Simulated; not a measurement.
Single-point calculation of Li

Li (1 atom in the cell), computed with DFT r2SCAN, scalar-relativistic, plane waves, PAW, no spin polarisation.

It belongs to a series of runs on one base structure; here: bands on a fine mesh, Fermi surface. Figures and captions count atoms from 1; the log counts them from 0 in places.

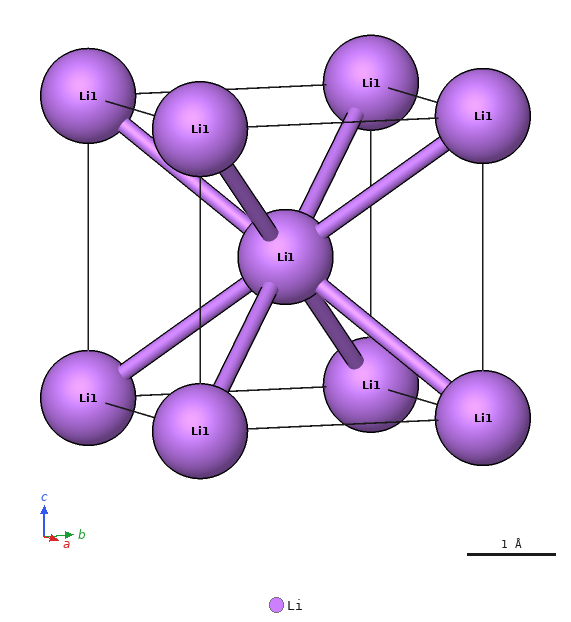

Fig. 1: The structure as given in the input (ball-and-stick view of the cell 2 times as large as that of the calculation, set on its symmetry axes, seen slightly off an axis; atoms are numbered from 1 in the order of the input). An atom can appear more than once, as a periodic image. Near neighbours in the periodic cell (some may lie outside the picture): Li has 8 Li at 3.02 Å.

**Input**
```yaml
crystal:
  lattice:
    - [-1.7450006979, 1.7450006979, 1.7450006979]
    - [1.7450006979, -1.7450006979, 1.7450006979]
    - [1.7450006979, 1.7450006979, -1.7450006979]
  atoms:
    - { symbol: Li, position: [0.0, 0.0, 0.0] }
basis:
  ecutwfc: 500
  ecutrho_ratio: 4
kpoints:
  mp_grid: { grid: [14, 14, 14] }
hamiltonian:
  xc: r2scan
scf:
  occupations: { method: gaussian, width: 0.05 }
output:
  forces: true
  stress: true
  eigenvalues: true
  eigenstates:
    nscf_kmesh: { grid: [24, 24, 24] }
    de_dk: true
    e_range: [-2.5, 2.5]
  write_density: true
  write_potential: true
  elf: true
  volumetric_format: npy
```

Run on 4 threads of Intel Xeon (Sapphire Rapids), 64 GiB of memory available, shared host.

Launched with:
```bash
dft run input.yaml --threads 4 --pin off --max-ram 9216MiB --backend cpu --events-out ev --progress --plain --runs-dir out
```

**Output**
```
Engine: dft, x86_64-unknown-linux-gnu
Pseudopotentials: kind: paw
Pseudopotential: Li, paw, valence charge 3, recommended cutoff 500 eV (meta_gga), Li.paw
Functional definition: r2SCAN
  parameter k0 = 0.174
  parameter k1 = 0.065
  parameter a1 = 4.9479
  exchange = r2scan_x(k0 = k0, k1 = k1, a1 = a1)
  correlation = r2scan_c
Crystal: 1 atoms, lattice volume = 21.254 Å³
Basis set: ecut = 500 eV, 555 PW (Γ), exchange–correlation on 96×96×96 points (64 copies of the dense FFT grid, shifted against one another)
Bands: 6, of which v1, the nominal top of the filled ones, is band 2 counted from 1 (1 counted from 0)
Symmetry: 48 space group operations
Space group: Im-3m (ITA 229), of the structure as read, at distance tolerance 2.8e-5 Å
k-points: 104 of 2744
Non-local potential: Li, projectors of the file, l = 0: 3, l = 1: 2, l = 2: 1
PAW form: soft (Blöchl's): semilocal exchange-correlation on the pseudo side does not see the compensation charge
PAW one-centre angular grid: Li, 302 points (default); XC on 327 of its mesh's 2665 points in the sphere
Initial density: superposition of atomic densities (neutral atoms: chi_scale 0, normalization atom), corrected by the library's trained network
Initial wavefunctions: pseudopotential atomic-orbital guess
Functional: x = r2scan, c = r2scan; τ floored in thin density (d = 2e-4 eV/Å³)
SCF iter   1: F=—  HF=-205.132221 eV  |F-HF|=—  |Δ(HF+E_count)|=         —  Δρ=2.23e-3  dr2=3.06e-4  dr2_τ=3.02e-4  ethr=1.77e-3  ⟨swp⟩=5.4  Hψ=5285  notcnv=0
preconditioner: auto → none  [metal: Δε(μ)=0.030 eV  Ē_g=11.212 eV  σ=0.050 eV  W_gap=0.32  n_scr=0 (ndim 8)  ℏωp=8.1 eV  f_vac=0.000  D(μ)=0.95/eV (n_scr^D=12)]
SCF iter   2: F=—  HF=-205.132093 eV  |F-HF|=—  |Δ(HF+E_count)|=   1.28e-4  Δρ=1.04e-3  dr2=7.70e-5  dr2_τ=6.76e-6  ethr=1.02e-5  ⟨swp⟩=2.0  Hψ=2032  notcnv=0  defer=48
SCF iter   3: F=—  HF=-205.132101 eV  |F-HF|=—  |Δ(HF+E_count)|=   8.11e-6  Δρ=5.26e-5  dr2=3.16e-7  dr2_τ=1.54e-7  ethr=2.57e-6  ⟨swp⟩=2.0  Hψ=761  notcnv=0  defer=48
SCF iter   4: F=—  HF=-205.132104 eV  |F-HF|=—  |Δ(HF+E_count)|=   2.01e-6  Δρ=1.21e-5  dr2=7.93e-9  dr2_τ=1.59e-9  ethr=1.05e-8  ⟨swp⟩=2.0  Hψ=733  notcnv=0  defer=48
SCF iter   5: F=—  HF=-205.132104 eV  |F-HF|=—  |Δ(HF+E_count)|=   3.26e-9  Δρ=1.58e-6  dr2=1.59e-10  dr2_τ=2.06e-11  ethr=2.64e-10  ⟨swp⟩=2.0  Hψ=734  notcnv=0  defer=48
SCF iter   6: F=—  HF=-205.132104 eV  |F-HF|=—  |Δ(HF+E_count)|=   1.35e-9  Δρ=2.85e-7  dr2=5.46e-12  dr2_τ=2.82e-13  ethr=1.00e-12  ⟨swp⟩=6.4  Hψ=2077  notcnv=0
SCF iter   7: F=-205.132104 eV  HF=-205.132104 eV  |F-HF|=8.53e-14  |Δ(HF+E_count)|=  8.16e-12  Δρ=3.69e-8  dr2=1.56e-13  dr2_τ=6.78e-15  ethr=1.00e-12  ⟨swp⟩=3.9  Hψ=1350  notcnv=0
SCF 1 converged in 7 iterations: F = -205.132104 eV  dr2 = 1.56e-13
  greatest PAW one-centre occupation: 0.999 electrons in one spin orbital (limit 2), on the Li atom at site 0 (counted from 0), in its partial waves of l = 0
NSCF: frozen V_eff on 413 k-points
SCF converged after 7 iterations
Free energy (F): -205.132104 eV
Harris-Foulkes:  -205.132104 eV  (|F-HF|=8.53e-14)
Internal energy: -205.130919 eV  (E = F + TS)
E sigma→0 (E₀):  -205.131511 eV
Entropy (-TS):   -0.001184 eV (-1.184 meV/atom)
Fermi energy:    0.904246 eV
--- Per-component energies (eV) ---
  E_band       = -95.050061
  E_kinetic    = 21.084494
  E_local      = -133.695218  (includes V_loc(G=0)·N_el)
  E_nonlocal   = -33.332047
  E_hartree    = 39.766088
  E_xc         = -9.569248
  E_vxc        = -13.635547  (∫ρ·V_xc dr)
  E_paw        = -21.815719  (= ΣΔE_a)
  E_vpaw       = -15.831514  (= ΣTr[D̂ρ^β])
  E_aug_tail   = -0.000092  (compensation charges beyond the density's cutoff)
  E_vtau       = 0.827683  (kinetic-family band-sum trace: ∫τ·v_τ [+ j·A + Jᵃ·Aᵃ] dr)
  E_ewald      = -67.569177
  E_smearing   = -0.001184  (= −TS)
  E_closure    = 0.000000  (closes the sum)
  Σ components = -205.132104   (vs F -205.132104, Δ=0.00e0)
--- Forces (eV/Å), atoms counted from 1 ---
  atom   1  Li     0.00000000     0.00000000    -0.00000000
  max |Σ_I F_I| component: 1.93e-33 eV/Å
--- Stress (GPa, compression-positive) ---
       -0.129445      -0.000000       0.000000
       -0.000000      -0.129445      -0.000000
        0.000000      -0.000000      -0.129445
  P = ⅓ Tr σ = -0.1294 GPa (-1.294 kbar)
--- Band table (eV; the first three rows and the last of 104) ---
  k-point 0: bands = ["-47.2530", "-2.9381", "16.6255", "16.6255", "16.6255", "20.9378"]
  k-point 1: bands = ["-47.2521", "-2.8332", "15.8403", "16.0708", "16.4275", "19.6760"]
  k-point 2: bands = ["-47.2497", "-2.5183", "13.7475", "15.0199", "15.8842", "18.3522"]
  k-point 103: bands = ["-47.2244", "6.8444", "6.8444", "6.8444", "8.9215", "8.9215"]
--- Fermi surface from the table of eigenstates, both spin states counted (twice the sheets' area in a run without spin) ---
  How far the three rows differ hints at the mesh's error and does not bound it.
  reading                E - E_F (eV)   area (Å⁻²)  resistivity times mean free path along x, y, z (Ω·m²), under one mean free path over the surface
  by tetrahedra                0.0395       31.488  9.7090e-16  9.7090e-16  9.7090e-16
  by the states' slopes  not read: the table lacks a row of a band that the level cuts (widen output.eigenstates.e_range, raise output.eigenstates.top_band)
  on every second point        0.0544       31.803  9.6128e-16  9.6128e-16  9.6128e-16
```

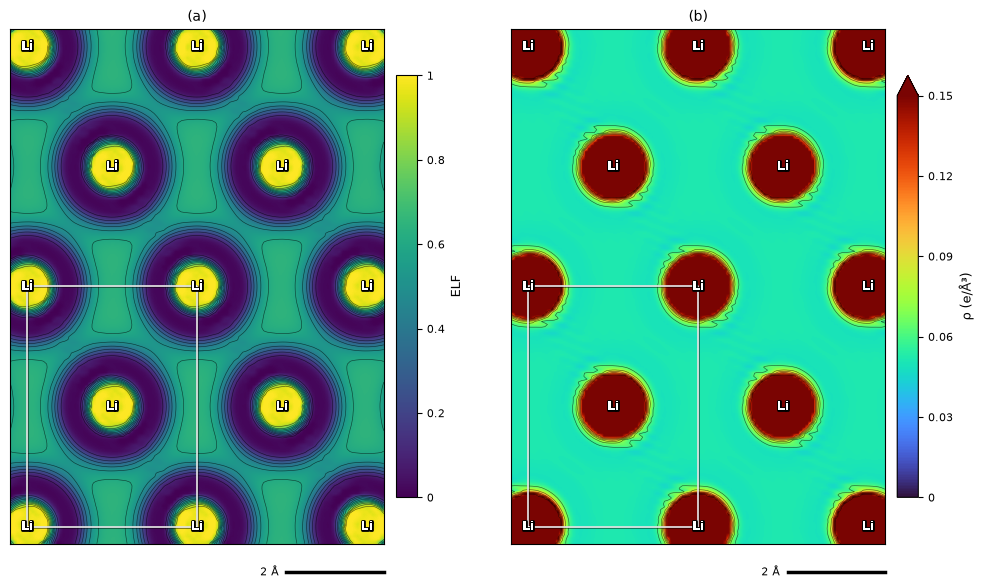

Fig. 2: (a) ELF; (b) valence pseudo-density on the (101̄) plane of the conventional cell. The section cuts through Li sites. Li–Li (3.02 Å): ρ is about 0.05 e/Å³ halfway; the ELF is about 0.55 at the midpoint (metallic bonding. Away from the nuclei the density in this plane falls to 0.05 e/Å³ at its lowest. The ELF has a maximum of about 0.65 in the space between the atoms. The strong features right at Li lie inside the PAW spheres (semicore, d or f shells) and say nothing about bonding. Core electrons are frozen (PAW), so the fields are smoothed inside the atomic spheres.

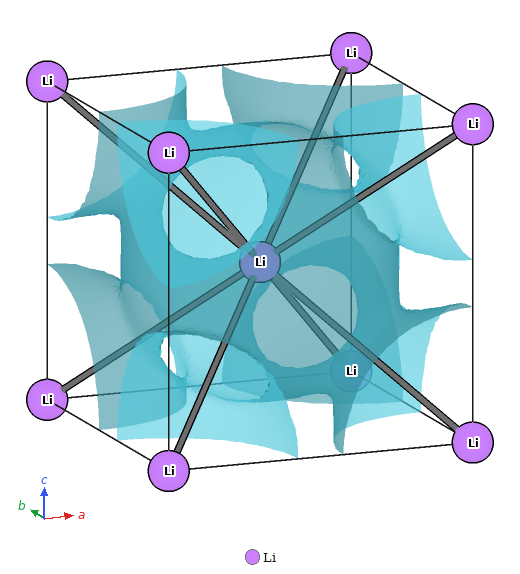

Fig. 3: Isosurface of the electron localisation function at 0.6 (cyan), seen slightly off an axis. Core shells and regions of very low density are left out. Sticks mark near contacts. The outline is the cell set on symmetry axes. The ELF exceeds this value in one network that runs through the whole crystal, counted in one cell of 2 atoms.  Values along the shortest contacts: Li–Li (3.02 Å): the ELF is about 0.55 at the midpoint, which marks nearly free electrons, as in a simple metal.

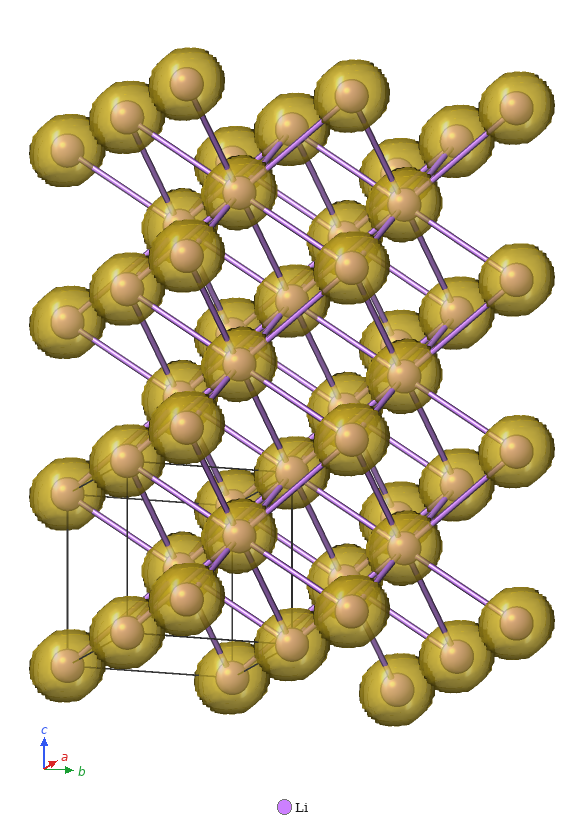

Fig. 4: Isosurface of the valence charge density (pseudo) at 0.1 e/Å³ (yellow), seen at an oblique angle. Sticks mark near contacts. The outline is the cell set on symmetry axes. At this value the density breaks into separate islands; it holds about 65 % of the electrons treated as valence (semicore included). It is pinched off along the Li–Li (3.02 Å) contacts. On the grid the lowest density along these lines, outside the cores, is 0.05 e/Å³ (Li–Li, 3.02 Å).

**Key numbers**

- outcome: converged
- space group (tolerance 0.01 Å): Im-3m (229)
- electrons treated: 3
- free energy: −205.1321 eV
- Fermi energy: 0.904 eV
- gap on the k-point mesh: none (metallic)
- pressure: −0.13 GPa
- largest force (length of the vector): under 0.001 eV/Å
- wall time: 1.3 s (CPU time 4.1 s)
- peak memory: 0.38 GiB
